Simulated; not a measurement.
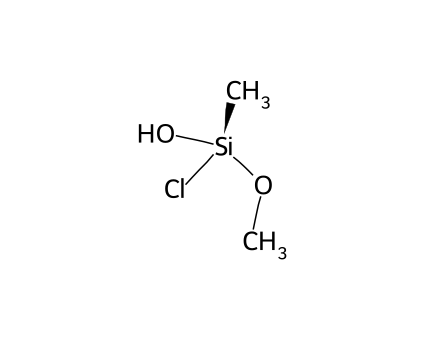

Source: calculation with the program.

A structural formula.

Write the SMILES.

CO[Si@@](C)(O)Cl

What is the molecular formula?

C2H7ClO2Si.

An optimisation with PBE0-D4/def2-TZVP gave a structure of which point group?

C1.

The PBE0-D4/def2-TZVP relaxation behind this (13 atoms in its input) took 97 s of wall time on one NVIDIA H100 GPU, with 2 threads of AMD EPYC 7R13. The host and GPU were shared, so the time is rough. The program was a development build.
